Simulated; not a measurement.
# Be2P: single-point calculation

The run: single-point calculation of Be2P (I4₁/amd, 6 atoms in the cell). Method and program: DFT, PBE, plane waves, PAW, no spin polarisation.

The structure was made by swapping elements on the sites of another compound; it need not be a known phase. Figures and captions count atoms from 1; the log counts them from 0 in places.

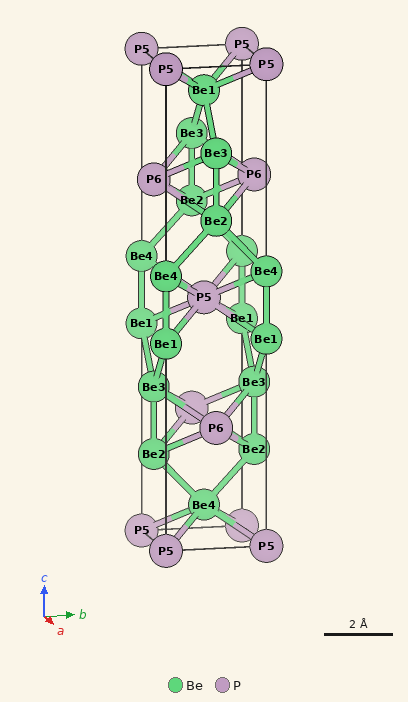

Fig. 1: The structure (ball-and-stick view of the cell 2 times as large as that of the calculation, set on its symmetry axes, seen slightly off an axis; atoms are numbered from 1 in the order of the input).

The input
```yaml
crystal:
  lattice:
    - [-1.5208074792, 1.5208074792, 7.2384946944]
    - [1.5208074792, -1.5208074792, 7.2384946944]
    - [1.5208074792, 1.5208074792, -7.2384946944]
  atoms:
    - { symbol: Be, position: [0.4301231531, 0.4301231531, 0.0] }
    - { symbol: Be, position: [0.1801231531, 0.6801231531, 0.5] }
    - { symbol: Be, position: [0.3198768469, 0.8198768469, 0.5] }
    - { symbol: Be, position: [0.5698768469, 0.5698768469, 0.0] }
    - { symbol: P, position: [0.0, 0.0, 0.0] }
    - { symbol: P, position: [0.75, 0.25, 0.5] }
basis:
  ecutwfc: 420
  xc_grid: 4
kpoints:
  mp_grid: { grid: [16, 16, 16] }
hamiltonian:
  xc: pbe
scf:
  occupations: { method: gaussian, width: 0.1 }
output:
  forces: true
  eigenvalues: true
  stress: true
```

Launch command:
```bash
dft run input.yaml --threads 1 --pin off --max-ram 2560MiB --backend cpu --events-out ev --progress --plain --runs-dir out
```

Log
```
basis.fft_grid_basis auto: the FFT boxes are laid along the combinations [[1, 0, 1], [0, 1, 1], [0, 0, 1]] of the cell's own vectors, 3.042, 3.042 and 7.551 Å long. The dense box has 24×24×54 points. Along the cell's own vectors, as sized, it would have 54×54×54, 5.06 times as many. Of the 16 symmetry operations that the crystal satisfies within crystal.symmetry.tolerance (time reversal apart; of a slab, those that keep its plane) the dense box along the cell's own vectors carries 16, and the one as laid loses 12 of those. basis.fft_grid_basis: typed keeps the cell's own vectors: state it where this run's energies or levels are differenced outside the engine with another run's, or held beside a run that keeps those vectors.
Engine: dft, aarch64-unknown-linux-gnu
Pseudopotentials: kind: paw
Pseudopotential: Be, paw, valence charge 2, recommended cutoff 420 eV (normal), Be.paw
Pseudopotential: P, paw, valence charge 5, recommended cutoff 420 eV (normal), P.paw
Functional definition: PBE
  parameter kappa = 0.804
  parameter beta = 0.06672455060314922
  exchange = pbe_x(kappa = kappa, mu = beta*pi^2/3)
  correlation = pbe_c(beta = beta)
Crystal: 6 atoms, lattice volume = 66.966 Å³
Basis set: ecut = 420 eV, 1301 PW (Γ), FFT grids on a1+a3, a2+a3, a3, exchange–correlation on 96×96×216 points (64 copies of the dense FFT grid, shifted against one another)
Bands: 15, of which v1, the nominal top of the filled ones, is band 9 counted from 1 (8 counted from 0)
Symmetry: 16 space group operations
Space group: I41/amd (ITA 141), of the structure as read, at distance tolerance 4.1e-5 Å
k-points: 349 of 4096
Non-local potential: Be, projectors of the file, l = 0: 2, l = 1: 2, l = 2: 1
Non-local potential: P, projectors of the file, l = 0: 2, l = 1: 2, l = 2: 2
PAW form: soft (Blöchl's): semilocal exchange-correlation on the pseudo side does not see the compensation charge
PAW one-centre angular grid: Be, 110 points (default); XC on 64 Gauss nodes
PAW one-centre angular grid: P, 110 points (default); XC on 64 Gauss nodes
Initial density: superposition of atomic densities (neutral atoms: chi_scale 0, normalization atom), corrected by the library's trained network
Initial wavefunctions: pseudopotential atomic-orbital guess
Functional: x = pbe(κ = 0.804, μ = 0.2195149727645171), c = pbe(β = 0.06672455060314922)
SCF iter   1: F=—  HF=-1879.857836 eV  |F-HF|=—  |Δ(HF+E_count)|=         —  Δρ=5.34e-3  dr2=3.75e-2  ethr=1.77e-3  ⟨swp⟩=5.8  Hψ=33662  notcnv=0
preconditioner: auto → Kerker (q_TF=auto, 2.192 Å⁻¹)  [metal: Δε(μ)=0.011 eV  Ē_g=8.706 eV  σ=0.100 eV  W_gap=0.06  n_scr=12 (ndim 8)  ℏωp=19.3 eV  f_vac=0.000  D(μ)=1.62/eV (n_scr^D=4)]
SCF iter   2: F=—  HF=-1879.850573 eV  |F-HF|=—  |Δ(HF+E_count)|=   7.26e-3  Δρ=3.34e-3  dr2=1.49e-2  ethr=2.08e-4  ⟨swp⟩=1.0  Hψ=8027  notcnv=0  defer=2
SCF iter   3: F=—  HF=-1879.845619 eV  |F-HF|=—  |Δ(HF+E_count)|=   4.95e-3  Δρ=6.29e-4  dr2=3.72e-4  ethr=8.25e-5  ⟨swp⟩=2.6  Hψ=7988  notcnv=0  defer=2
SCF iter   4: F=—  HF=-1879.845548 eV  |F-HF|=—  |Δ(HF+E_count)|=   7.04e-5  Δρ=3.15e-4  dr2=7.70e-5  ethr=2.07e-6  ⟨swp⟩=2.1  Hψ=7421  notcnv=0  defer=2
SCF iter   5: F=—  HF=-1879.845551 eV  |F-HF|=—  |Δ(HF+E_count)|=   2.93e-6  Δρ=9.45e-5  dr2=1.02e-5  ethr=4.28e-7  ⟨swp⟩=2.5  Hψ=8023  notcnv=0  defer=2
SCF iter   6: F=—  HF=-1879.845548 eV  |F-HF|=—  |Δ(HF+E_count)|=   3.02e-6  Δρ=2.30e-5  dr2=6.59e-7  ethr=5.65e-8  ⟨swp⟩=2.3  Hψ=7554  notcnv=0  defer=2
SCF iter   7: F=-1879.845548 eV  HF=-1879.845548 eV  |F-HF|=8.16e-9  |Δ(HF+E_count)|=   2.00e-7  Δρ=2.85e-6  dr2=1.06e-8  ethr=5.56e-10  ⟨swp⟩=7.6  Hψ=24348  notcnv=0
SCF 1 converged in 7 iterations: F = -1879.845548 eV  dr2 = 1.06e-8
  greatest PAW one-centre occupation: 0.804 electrons in one spin orbital (limit 2), on the P atom at site 5 (counted from 0), in its partial waves of l = 0
```

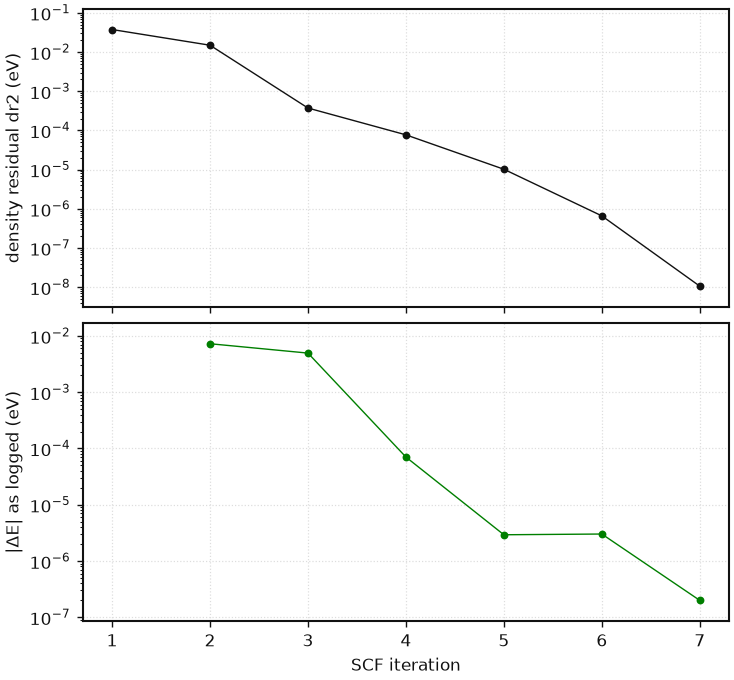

Fig. 2: Convergence of the self-consistent field: density residual dr2 and size of the energy change against the SCF iteration. The residual falls at every step.

```
SCF converged after 7 iterations
Free energy (F): -1879.845548 eV
Harris-Foulkes:  -1879.845548 eV  (|F-HF|=8.16e-9)
Internal energy: -1879.837559 eV  (E = F + TS)
E sigma→0 (E₀):  -1879.841554 eV
Entropy (-TS):   -0.007989 eV (-1.331 meV/atom)
Fermi energy:    8.210421 eV
--- Per-component energies (eV) ---
  E_band       = 50.127176
  E_kinetic    = 219.489425
  E_local      = -83.118597  (includes V_loc(G=0)·N_el)
  E_nonlocal   = 85.947155
  E_hartree    = 25.683688
  E_xc         = -200.524949
  E_vxc        = -202.978781  (∫ρ·V_xc dr)
  E_paw        = -1376.673081  (= ΣΔE_a)
  E_vpaw       = -20.580117  (= ΣTr[D̂ρ^β])
  E_aug_tail   = 0.000003  (compensation charges beyond the density's cutoff)
  E_ewald      = -550.641202
  E_smearing   = -0.007989  (= −TS)
  E_closure    = -0.000000  (closes the sum)
  Σ components = -1879.845548   (vs F -1879.845548, Δ=0.00e0)
--- Forces (eV/Å), atoms counted from 1 ---
  atom   1  Be     0.00000000     0.00000000    -0.00012557
  atom   2  Be     0.00000000     0.00000000    -0.00012557
  atom   3  Be     0.00000000     0.00000000     0.00012557
  atom   4  Be     0.00000000     0.00000000     0.00012557
  atom   5  P      0.00000000    -0.00000000     0.00000000
  atom   6  P      0.00000000    -0.00000000     0.00000000
  max |Σ_I F_I| component: 8.67e-18 eV/Å
--- Stress (GPa, compression-positive) ---
        0.002897       0.000000       0.000000
        0.000000       0.002897       0.000000
        0.000000       0.000000      -0.003286
  P = ⅓ Tr σ = 0.0008 GPa (0.008 kbar)
--- Band table (eV; the first three rows and the last of 349) ---
  k-point 0: bands = ["-5.6376", "-4.7944", "0.1508", "5.4108", "5.5155", "7.3644", "7.3644", "7.4130", "7.4130", "11.2043", "11.5151", "11.8570", "12.7768", "13.8781", "13.8781"]
  k-point 1: bands = ["-5.5346", "-4.6919", "0.2511", "5.4444", "5.6144", "6.9065", "6.9118", "6.9158", "6.9662", "11.7496", "12.1074", "12.1267", "13.3702", "13.4630", "13.7317"]
  k-point 2: bands = ["-5.2268", "-4.3862", "0.5522", "5.4088", "5.8664", "5.8736", "6.0100", "6.1021", "6.1280", "11.8190", "11.8607", "12.5795", "13.4952", "13.5090", "13.6219"]
  k-point 348: bands = ["-5.2742", "-5.2742", "1.7777", "1.7777", "6.9541", "6.9541", "7.9998", "7.9998", "9.8257", "9.8257", "11.4717", "11.4717", "12.3350", "12.3350", "12.9632"]
```

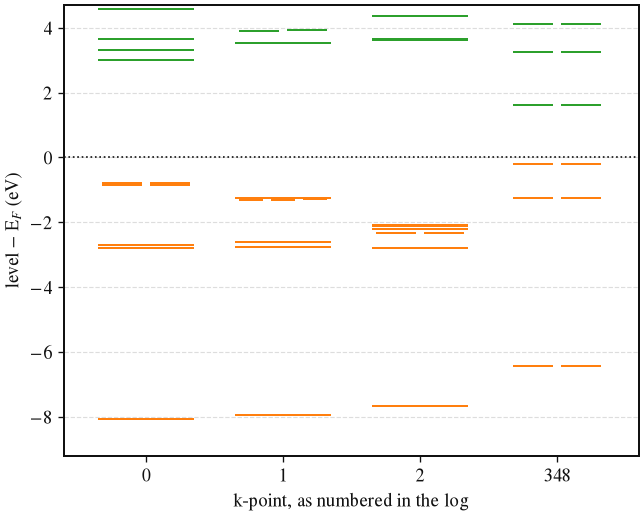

Fig. 3: Kohn–Sham levels near the Fermi level (dotted) at the few k-points that the log prints; levels within 0.02 eV of each other stand side by side. The system is metallic on the full mesh.

Key numbers

```json
{"quantity": "outcome", "value": "converged"}
{"quantity": "space group (tolerance 0.01 Å)", "value": "I4₁/amd (141)"}
{"quantity": "electrons treated", "value": "18"}
{"quantity": "free energy", "value": "−1879.8455 eV"}
{"quantity": "Fermi energy", "value": "8.210 eV"}
{"quantity": "gap on the k-point mesh", "value": "none (metallic)"}
{"quantity": "pressure", "value": "0.00 GPa"}
{"quantity": "largest force (length of the vector)", "value": "under 0.001 eV/Å"}
{"quantity": "hardware", "value": "1 thread of Arm Neoverse V2, 24 GiB of memory available, shared host"}
{"quantity": "wall time", "value": "16 s"}
{"quantity": "peak memory", "value": "0.63 GiB"}
```

Remarks

Settings chosen away from the usual ones: basis.xc_grid set to 4.
